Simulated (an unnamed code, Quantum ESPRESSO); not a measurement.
# Thickness dependence of honeycomb BP, part 2 of 7

Aim: screening, gap and ionisation potential of honeycomb BP against the number of layers.

Quantum ESPRESSO 7.5; plane-wave DFT, PBE, GBRV ultrasoft pseudopotentials; geometry by the unnamed code with PAW datasets.

So far: Starting point; Geometry from the unnamed code, 1 layer.

### Step 3. Self-consistent run, 1 layer: no field

The zero-field run is the reference. tefield and dipfield are on already, so that all runs share k-points and boundary.

Level of this step: plane-wave DFT, PBE, GBRV ultrasoft pseudopotentials (Quantum ESPRESSO 7.5).

n1.f0.in reads:

```
&control
  prefix = 'n1.f0'
  outdir = './out'
  pseudo_dir = './pseudo'
  calculation = 'scf'
  tprnfor = .true.
  tefield = .true.
  dipfield = .true.
/
&system
  ibrav = 0
  nat = 2
  ntyp = 2
  ecutwfc = 40
  ecutrho = 200
  occupations = 'smearing'
  smearing = 'fd'
  degauss = 0.004
  edir = 3
  emaxpos = 0.97
  eopreg = 0.04
  eamp = 0.0
  nbnd = 8
/
&electrons
  conv_thr = 1e-09
  mixing_beta = 0.4
  electron_maxstep = 120
  mixing_mode = 'plain'
/
ATOMIC_SPECIES
  P   30.9738  p_pbe_v1.5.uspp.F.UPF
  B   10.8100  b_pbe_v1.4.uspp.F.UPF
CELL_PARAMETERS angstrom
  3.21398541805985 0.00000000000000 0.00000000000000
  -1.60699270902992 2.78339301943258 0.00000000000000
  0.00000000000000 0.00000000000000 17.00000000000000
ATOMIC_POSITIONS crystal
  P   0.666666666667 0.333333333333 0.500000006271
  B   0.333333333333 0.666666666667 0.499999993729
K_POINTS automatic
  12 12 1 0 0 0
```

On the command line:

```bash
> OMP_NUM_THREADS=1 mpirun -n 2 pw.x -nk 2 -in n1.f0.in > n1.f0.out
```

Output:

```text
Program PWSCF v.7.5 starts
[citation notice left out]

     Parallel version (MPI & OpenMP), running on       2 processor cores
     Number of MPI processes:                 2
     Threads/MPI process:                     1

     MPI processes distributed on     1 nodes
[...]
Current dimensions of program PWSCF are:
     Max number of different atomic species (ntypx) = 10
     Max number of k-points (npk) =  40000
     Max angular momentum in pseudopotentials (lmaxx) =  4
     Presently no symmetry can be used with electric field

     K-points division:     npool     =       2
     Subspace diagonalization in iterative solution of the eigenvalue problem:
     a serial algorithm will be used

     G-vector sticks info
     --------------------
     sticks:   dense  smooth     PW     G-vecs:    dense   smooth      PW
     Sum         511     421    139                49123    35133    6885

     Using Slab Decomposition

     bravais-lattice index     =            0
     lattice parameter (alat)  =       6.0736  a.u.
     unit-cell volume          =    1026.2755 (a.u.)^3
     number of atoms/cell      =            2
     number of atomic types    =            2
     number of electrons       =         8.00
     number of Kohn-Sham states=            8
     kinetic-energy cutoff     =      40.0000  Ry
     charge density cutoff     =     200.0000  Ry
     scf convergence threshold =      1.0E-09
     mixing beta               =       0.4000
     number of iterations used =            8  plain     mixing
     Exchange-correlation=  SLA  PW   PBX  PBC
                           (   1   4   3   4   0   0   0)

     celldm(1)=   6.073552  celldm(2)=   0.000000  celldm(3)=   0.000000
     celldm(4)=   0.000000  celldm(5)=   0.000000  celldm(6)=   0.000000

     crystal axes: (cart. coord. in units of alat)
               a(1) = (   1.000000   0.000000   0.000000 )
               a(2) = (  -0.500000   0.866025   0.000000 )
               a(3) = (   0.000000   0.000000   5.289383 )

     reciprocal axes: (cart. coord. in units 2 pi/alat)
               b(1) = (  1.000000  0.577350 -0.000000 )
               b(2) = (  0.000000  1.154701  0.000000 )
               b(3) = (  0.000000 -0.000000  0.189058 )

     PseudoPot. # 1 for P  read from file:
     ./pseudo/p_pbe_v1.5.uspp.F.UPF
     Pseudo is Ultrasoft + core correction, Zval =  5.0
     Generated by new atomic code, or converted to UPF format
     Using radial grid of  903 points,  6 beta functions with:
                l(1) =   0
                l(2) =   0
                l(3) =   1
                l(4) =   1
                l(5) =   2
                l(6) =   2
     Q(r) pseudized with  8 coefficients,  rinner =    1.300   1.300   1.300
                                                       1.300   1.300

     PseudoPot. # 2 for B  read from file:
     ./pseudo/b_pbe_v1.4.uspp.F.UPF
     Pseudo is Ultrasoft + core correction, Zval =  3.0
     Generated by new atomic code, or converted to UPF format
     Using radial grid of  781 points,  4 beta functions with:
                l(1) =   0
                l(2) =   0
                l(3) =   1
                l(4) =   1
     Q(r) pseudized with  8 coefficients,  rinner =    1.100   1.100   1.100

     atomic species   valence    mass     pseudopotential
     P                 5.00    30.97380     P ( 1.00)
     B                 3.00    10.81000     B ( 1.00)

     No symmetry found

   Cartesian axes

     site n.     atom                  positions (alat units)
         1        P      tau(   1) = (   0.5000000   0.2886751   2.6446916  )
         2        B      tau(   2) = (  -0.0000000   0.5773503   2.6446915  )

     number of k points=    74  Fermi-Dirac smearing, width (Ry)=  0.0040
                       cart. coord. in units 2pi/alat
        k(    1) = (   0.0000000   0.0000000   0.0000000), wk =   0.0138889
        k(    2) = (   0.0000000   0.0962250   0.0000000), wk =   0.0277778
        k(    3) = (   0.0000000   0.1924501   0.0000000), wk =   0.0277778
        k(    4) = (   0.0000000   0.2886751   0.0000000), wk =   0.0277778
        k(    5) = (   0.0000000   0.3849002   0.0000000), wk =   0.0277778
        k(    6) = (   0.0000000   0.4811252   0.0000000), wk =   0.0277778
        k(    7) = (   0.0000000  -0.5773503   0.0000000), wk =   0.0138889
        k(    8) = (   0.0833333   0.0481125   0.0000000), wk =   0.0277778
        k(    9) = (   0.0833333   0.1443376   0.0000000), wk =   0.0277778
        k(   10) = (   0.0833333   0.2405626   0.0000000), wk =   0.0277778
[...]
k(   74) = (  -0.5000000  -0.8660254   0.0000000), wk =   0.0138889

     Dense  grid:    49123 G-vectors     FFT dimensions: (  27,  27, 150)

     Smooth grid:    35133 G-vectors     FFT dimensions: (  25,  25, 135)

     Initial potential from superposition of free atoms

     starting charge       7.9996, renormalised to       8.0000

     negative rho (up, down):  5.349E-05 0.000E+00

     Adding external electric field

     Computed dipole along edir(3) :
        Dipole               -0.0000 Ry au,         -0.0000 Debye
        Dipole field         -0.0000 Ry au,

        Potential amp.        0.0000 Ry
        Total length         30.8403 bohr

     Starting wfcs are    8 randomized atomic wfcs

     Self-consistent Calculation

     iteration #  1     ecut=    40.00 Ry     beta= 0.40
     Davidson diagonalization with overlap
     ethr =  1.00E-02,  avg # of iterations =  5.3

     negative rho (up, down):  7.334E-05 0.000E+00

     Adding external electric field

     Computed dipole along edir(3) :
        Dipole               -0.0000 Ry au,         -0.0001 Debye
        Dipole field         -0.0000 Ry au,

        Potential amp.        0.0000 Ry
        Total length         30.8403 bohr

     total energy              =     -21.89847559 Ry
     estimated scf accuracy    <       0.18204423 Ry

     iteration #  2     ecut=    40.00 Ry     beta= 0.40
[...]
negative rho (up, down):  9.567E-05 0.000E+00

[...]
Dipole                0.0000 Ry au,          0.0000 Debye
[...]
total energy              =     -21.91691094 Ry
     estimated scf accuracy    <       0.02133375 Ry

     iteration #  3     ecut=    40.00 Ry     beta= 0.40
[...]
negative rho (up, down):  1.195E-04 0.000E+00

[...]
Dipole                0.0000 Ry au,          0.0001 Debye
[...]
total energy              =     -21.91694231 Ry
     estimated scf accuracy    <       0.00440513 Ry

     iteration #  4     ecut=    40.00 Ry     beta= 0.40
[...]
negative rho (up, down):  1.282E-04 0.000E+00

[...]
Dipole               -0.0000 Ry au,         -0.0001 Debye
[...]
total energy              =     -21.91746695 Ry
     estimated scf accuracy    <       0.00022014 Ry

     iteration #  5     ecut=    40.00 Ry     beta= 0.40
[...]
c_bands:  1 eigenvalues not converged
     c_bands:  1 eigenvalues not converged
     c_bands:  1 eigenvalues not converged
     c_bands:  1 eigenvalues not converged
     c_bands:  1 eigenvalues not converged
     c_bands:  1 eigenvalues not converged
     c_bands:  1 eigenvalues not converged
     c_bands:  1 eigenvalues not converged
     c_bands:  1 eigenvalues not converged
     c_bands:  2 eigenvalues not converged
     c_bands:  1 eigenvalues not converged
[...]
negative rho (up, down):  1.328E-04 0.000E+00

[...]
Dipole                0.0000 Ry au,          0.0000 Debye
[...]
total energy              =     -21.91752667 Ry
     estimated scf accuracy    <       0.00007677 Ry

     iteration #  6     ecut=    40.00 Ry     beta= 0.40
[...]
negative rho (up, down):  1.351E-04 0.000E+00

[...]
Dipole               -0.0000 Ry au,         -0.0001 Debye
[...]
total energy              =     -21.91754280 Ry
     estimated scf accuracy    <       0.00000028 Ry

     iteration #  7     ecut=    40.00 Ry     beta= 0.40
[...]
negative rho (up, down):  1.363E-04 0.000E+00

[...]
Dipole                0.0000 Ry au,          0.0001 Debye
[...]
total energy              =     -21.91754489 Ry
     estimated scf accuracy    <       0.00000043 Ry

     iteration #  8     ecut=    40.00 Ry     beta= 0.40
[...]
negative rho (up, down):  1.370E-04 0.000E+00

[...]
Dipole               -0.0000 Ry au,         -0.0000 Debye
[...]
total energy              =     -21.91754497 Ry
     estimated scf accuracy    <          9.3E-09 Ry

     iteration #  9     ecut=    40.00 Ry     beta= 0.40
[...]
negative rho (up, down):  1.375E-04 0.000E+00

[...]
Dipole               -0.0000 Ry au,         -0.0000 Debye
[...]
total energy              =     -21.91754499 Ry
     estimated scf accuracy    <          7.7E-09 Ry

     iteration # 10     ecut=    40.00 Ry     beta= 0.40
[...]
negative rho (up, down):  1.377E-04 0.000E+00

[...]
Dipole                0.0000 Ry au,          0.0000 Debye
[...]
total energy              =     -21.91754499 Ry
     estimated scf accuracy    <          1.4E-09 Ry

     iteration # 11     ecut=    40.00 Ry     beta= 0.40
[...]
negative rho (up, down):  1.382E-04 0.000E+00

[...]
Dipole               -0.0000 Ry au,         -0.0000 Debye
[...]
End of self-consistent calculation

          k = 0.0000 0.0000 0.0000 (  4361 PWs)   bands (ev):

   -16.6384  -7.0930  -4.6330  -4.6330   0.7973   1.6857   1.6857   1.9485

          k = 0.0000 0.0962 0.0000 (  4359 PWs)   bands (ev):

   -16.5331  -6.9785  -5.1675  -4.8363   0.9146   1.4975   2.0801   2.1133

          k = 0.0000 0.1925 0.0000 (  4353 PWs)   bands (ev):

   -16.2201  -6.6381  -6.4261  -5.3064   0.9858   1.3959   2.4725   3.2509

          k = 0.0000 0.2887 0.0000 (  4383 PWs)   bands (ev):

   -15.7102  -7.9318  -6.0818  -5.8214   0.5734   1.9954   2.1575   3.1454

          k = 0.0000 0.3849 0.0000 (  4390 PWs)   bands (ev):

   -15.0328  -9.4163  -6.2468  -5.3379   0.2023   0.5729   2.8738   4.3215

          k = 0.0000 0.4811 0.0000 (  4392 PWs)   bands (ev):

   -14.2850 -10.6778  -6.5197  -4.5021  -0.8034  -0.0387   3.9637   5.2030

[...]
the Fermi energy is    -2.5080 ev

!    total energy              =     -21.91754499 Ry
     estimated scf accuracy    <          4.2E-11 Ry
     smearing contrib. (-TS)   =      -0.00000051 Ry
     internal energy E=F+TS    =     -21.91754448 Ry

     The total energy is F=E-TS. E is the sum of the following terms:
     one-electron contribution =    -100.70351950 Ry
     hartree contribution      =      51.44952915 Ry
     xc contribution           =      -8.85586706 Ry
     ewald contribution        =      36.19231294 Ry
     electric field correction =       0.00000000 Ry

     convergence has been achieved in  11 iterations

     negative rho (up, down):  1.382E-04 0.000E+00

     Forces acting on atoms (cartesian axes, Ry/au):

     atom    1 type  1   force =    -0.00000003    0.00000002   -0.00000000
     atom    2 type  2   force =     0.00000003   -0.00000002    0.00000000

     Total force =     0.000000     Total SCF correction =     0.000000
     SCF correction compared to forces is large: reduce conv_thr to get better values

[...]
=------------------------------------------------------------------------------=
   JOB DONE.
=------------------------------------------------------------------------------=
```

Numbers from this step:

```
free energy                          : -298.2034 eV
Fermi energy                         : -2.508 eV
dipole along the normal              : 0 e·Å
valence top, on the run's zero       : -2.960 eV
conduction bottom, on the run's zero : -2.056 eV
gap by band count                    : 0.9040 eV
```

The run needed 11 iterations to bring the estimated error under 1e-09 Ry.

### Step 4. Potential by pp.x, 1 layer

The vacuum level is read from the electrostatic potential (plot_num = 11), averaged over planes.

n1.f0.pot.in reads:

```
&inputpp
  prefix = 'n1.f0'
  outdir = './out'
  filplot = 'n1.f0.pot.dat'
  plot_num = 11
/
```

On the command line:

```bash
> OMP_NUM_THREADS=1 mpirun -n 2 pp.x -in n1.f0.pot.in > n1.f0.pot.out
```

Output:

```text
[banner, memory and clock lines left out]
Program POST-PROC v.7.5 starts

          URL

     ./out/n1.f0.save/

     IMPORTANT: XC functional enforced from input :
     Exchange-correlation= PBE
                           (   1   4   3   4   0   0   0)
     Any further DFT definition will be discarded
     Please, verify this is what you really want

     negative rho (up, down):  1.382E-04 0.000E+00

     Adding external electric field

     Computed dipole along edir(3) :
        Dipole               -0.0000 Ry au,         -0.0000 Debye
        Dipole field         -0.0000 Ry au,

        Potential amp.        0.0000 Ry
        Total length         30.8403 bohr

     Calling punch_plot, plot_num =  11

     Adding external electric field

     Computed dipole along edir(3) :
        Dipole               -0.0000 Ry au,         -0.0000 Debye
        Dipole field         -0.0000 Ry au,

        Potential amp.        0.0000 Ry
        Total length         30.8403 bohr

     Writing data to file  n1.f0.pot.dat
     Message from routine chdens:
     namelist plot not found or invalid, exiting
```

Numbers from this step:

```
slope of the potential above                                          : 1.73e-5 eV/Å
upper vacuum line continued to the top atoms, over the valence top    : 5.125 eV
slope of the potential below                                          : -1.31e-5 eV/Å
lower vacuum line continued to the bottom atoms, over the valence top : 5.125 eV
vacuum level at the upper face over the valence top of the mesh       : 5.125 eV
vacuum level at the lower face over the valence top of the mesh       : 5.125 eV
```

Electrostatic potential energy of an electron, with the sawtooth; zero at the highest filled level of the SCF mesh. Table of potential energy, planar mean by z:

| z (Å) | potential energy, planar mean (eV) |
| --- | --- |
| 0 | 5.13 |
| 1 | 5.12 |
| 2 | 5.12 |
| 3 | 5.12 |
| 4 | 5.12 |
| 5 | 5.12 |
| 6 | 5.09 |
| 7 | 4.30 |
| 8 | -9.31 |
| 9 | -9.31 |
| 10 | 4.30 |
| 11 | 5.09 |
| 12 | 5.12 |
| 13 | 5.12 |
| 14 | 5.12 |
| 15 | 5.12 |
| 16 | 5.12 |

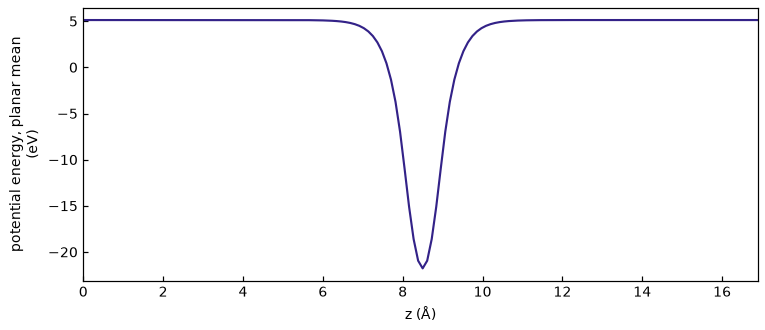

Potential energy, planar mean against z.

### Step 5. SCF with pw.x, 1 layer: field 0.1 V/Å

eamp is the field in Hartree atomic units (1 a.u. = 51.42 V/Å). With dipfield on, it is the field in the vacuum beside an isolated sheet. The run starts from the density of the one before.

n1.f1.in, as its differences from the input of step 3:

```diff
@@ -1,3 +1,3 @@
 &control
-  prefix = 'n1.f0'
+  prefix = 'n1.f1'
   outdir = './out'
@@ -21,3 +21,3 @@
   eopreg = 0.04
-  eamp = 0.0
+  eamp = 0.00194469
   nbnd = 8
@@ -29,2 +29,3 @@
   mixing_mode = 'plain'
+  startingpot = 'file'
 /
```

On the command line:

```bash
> cp -r out/n1.f0.save out/n1.f1.save
> OMP_NUM_THREADS=1 mpirun -n 2 pw.x -nk 2 -in n1.f1.in > n1.f1.out
```

Output:

```text
[banner, memory and clock lines left out]
Program PWSCF v.7.5 starts
[...]
number of electrons       =         8.00
     number of Kohn-Sham states=            8
     kinetic-energy cutoff     =      40.0000  Ry
     charge density cutoff     =     200.0000  Ry
[...]
number of k points=    74  Fermi-Dirac smearing, width (Ry)=  0.0040
[...]
Dense  grid:    49123 G-vectors     FFT dimensions: (  27,  27, 150)
[...]
The initial density is read from file :
[...]
negative rho (up, down):  1.382E-04 0.000E+00
[...]
Starting wfcs are    8 randomized atomic wfcs
[...]
negative rho (up, down):  1.384E-04 0.000E+00
[...]
estimated scf accuracy    <       0.00052462 Ry
[...]
negative rho (up, down):  1.385E-04 0.000E+00
[...]
estimated scf accuracy    <       0.00017281 Ry
[...]
negative rho (up, down):  1.386E-04 0.000E+00
[...]
estimated scf accuracy    <       0.00000113 Ry
[...]
negative rho (up, down):  1.384E-04 0.000E+00
[...]
estimated scf accuracy    <       0.00000132 Ry
[...]
negative rho (up, down):  1.383E-04 0.000E+00
[...]
estimated scf accuracy    <       0.00000006 Ry
[...]
negative rho (up, down):  1.382E-04 0.000E+00
[...]
estimated scf accuracy    <       0.00000004 Ry
[...]
negative rho (up, down):  1.381E-04 0.000E+00
[...]
Computed dipole along edir(3) :
        Dipole                0.0249 Ry au,          0.0632 Debye
        Dipole field          0.0003 Ry au,
        E field amplitude [Ha a.u.]:  1.9447E-03
        Potential amp.        0.1012 Ry
        Total length         30.8403 bohr
[...]
the Fermi energy is    -2.4941 ev
!    total energy              =     -21.91759349 Ry
     estimated scf accuracy    <          9.4E-10 Ry
     smearing contrib. (-TS)   =      -0.00000051 Ry
     internal energy E=F+TS    =     -21.91759298 Ry
[...]
one-electron contribution =    -100.70326327 Ry
     hartree contribution      =      51.44929340 Ry
     xc contribution           =      -8.85584690 Ry
     ewald contribution        =      36.19231294 Ry
     electric field correction =      -0.00008915 Ry
     convergence has been achieved in   7 iterations
     negative rho (up, down):  1.381E-04 0.000E+00
[...]
Total force =     0.000107     Total SCF correction =     0.000079
[...]
```

This step gave:

* free energy: -298.2041 eV
* Fermi energy: -2.494 eV
* dipole along the normal: 0.01316 e·Å
* valence top, on the run's zero: -2.946 eV
* conduction bottom, on the run's zero: -2.042 eV

### Step 6. Electrostatic potential, 1 layer

n1.f1.pot.in reads:

```
&inputpp
  prefix = 'n1.f1'
  outdir = './out'
  filplot = 'n1.f1.pot.dat'
  plot_num = 11
/
```

On the command line:

```bash
> OMP_NUM_THREADS=1 mpirun -n 2 pp.x -in n1.f1.pot.in > n1.f1.pot.out
```

This step gave:

| Item | Value |
| --- | --- |
| slope of the potential above | 0.1000 eV/Å |
| upper vacuum line continued to the top atoms, over the valence top | 4.992 eV |
| slope of the potential below | 0.09998 eV/Å |
| lower vacuum line continued to the bottom atoms, over the valence top | 5.259 eV |

The slope in the vacuum is 0.100 eV/Å for an applied 0.10 V/Å, as it should be.

[end of part 2 of 7]

[Logs are printed without paths, hosts, clocks, repeated set-up lines and the standing remarks that a program may print on its own settings, such as how far it seeks lower states.]

[Hosts, paths, dates, database ids (printed as entryN), source tags and the programs' standing remarks are cut or masked in the printed files.]

[Maps of the electrostatic potential energy from the unnamed code leave out the sawtooth potential of an applied field or a dipole correction, so their vacuum need not be flat; planar profiles and work functions include it.]
